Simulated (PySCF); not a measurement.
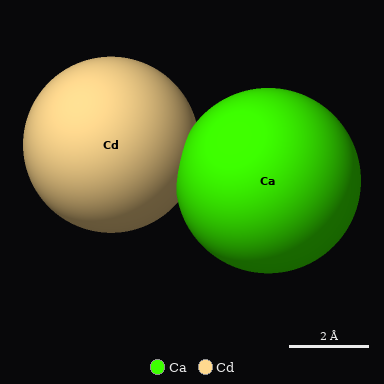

A diatomic species, drawn at its wB97X/3-21G bond length. Charge 0, singlet. Program: PySCF 2.14.0; non-relativistic.

Give the equilibrium distance, the harmonic wavenumber and the dissociation energy to ground-configuration atoms with B3LYP/3-21G; PBE/3-21G; PBE0/3-21G; r2SCAN/3-21G; wB97X/3-21G.

The species is CaCd.

| level | r_e (Å) | ω_e (cm⁻¹) | D_e (eV) |
| --- | --- | --- | --- |
| B3LYP/3-21G | 4.153 | 40 | 0.04 |
| PBE/3-21G | 3.914 | 61 | 0.15 |
| PBE0/3-21G | 3.995 | 55 | 0.12 |
| r2SCAN/3-21G | 3.880 | 65 | 0.13 |
| wB97X/3-21G | 4.174 | 44 | 0.10 |
